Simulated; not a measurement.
The crystal is SnH5CN2Cl3 (CH(NH2)2SnCl3).

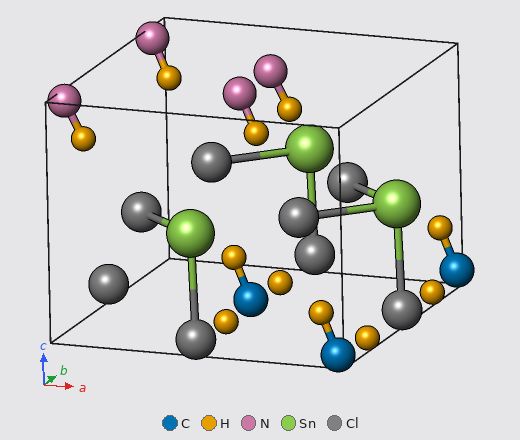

The structure (carbon blue, hydrogen orange, nitrogen pink, tin green, chlorine grey). Bonds to atoms that aren't drawn are left out. Some periodic images of atoms are drawn too.

The structure was built from a prototype and need not be the compound's stable phase.

```xyz
12
Lattice="5.7534 0.0565 0.5406 0.0565 5.9024 -0.0569 0.5406 -0.0569 5.7532" Properties=species:S:1:pos:R:3 pbc="T T T"
C    -0.0468    5.5648    0.0424
H    -0.3423    4.5577    0.3341
N     5.5357    0.2294    5.4083
N     0.8812    0.2253    0.7589
H     4.3145    5.6837   -0.8948
H     1.4277    5.6187    1.4383
H     5.7851    1.1545    5.0372
H     1.7965    1.0928    6.2653
Sn    3.1009    2.9032    3.1916
Cl    2.5447    2.9919    0.0356
Cl    3.1262   -0.4077    3.1689
Cl    0.5032    2.9390    3.2048
```

The structure was relaxed with PBE-D3(BJ). The runs that relaxed it are not among those shown. PAW set soft_2, made with PBE.

Gaps computed with an electronic-structure code without a self-energy: PBE 2.35 eV.

**Question.** What gap should G0W0 on PBE give (4×4×4 mesh, 807 empty bands, screening to 150 eV, default PAW files)?

About 3.86 eV: on its mesh the run moves the gap from 2.35 eV by +1.51 eV. Bands and cutoff are finite, so the gap is not at the basis limit. The miss can reach some tenths of an eV and take either sign; the mesh is an error of its own. The many-body steps are scalar-relativistic: spin-orbit coupling is not in them.

What the underlying runs cost (PBE, SnH5CN2Cl3, 12 atoms, k-mesh 4×4×4, cutoff 420 eV), all on 1 × NVIDIA H100 80GB HBM3 (shared by up to 6 runs) with 3 threads of AMD EPYC 7R13 (Zen 3), shared host:

| run | empty bands | screening cutoff | frequencies | wall time |
| --- | --- | --- | --- | --- |
| SCF and bands | – | – | – | 9.9 s |
| G0W0 | 807 | 150 eV | contour deformation | 5.7 min |

[Paths, hosts, dates, memory and timing lines, banners, echoed tables and standing remarks are left out of the program output.]

[Logs are printed without paths, hosts, clocks, repeated set-up lines and the standing remarks that a program may print on its own settings, such as how far it seeks lower states.]

[Runs of the session that timed out or met a known fault of the program may be left out.]

[Cells called generated may have been cut or substituted from an entry of the Crystallography Open Database or the Materials Project.]

[Hosts, paths, dates, database ids (printed as entryN), source tags and the programs' standing remarks are cut or masked in the printed files.]
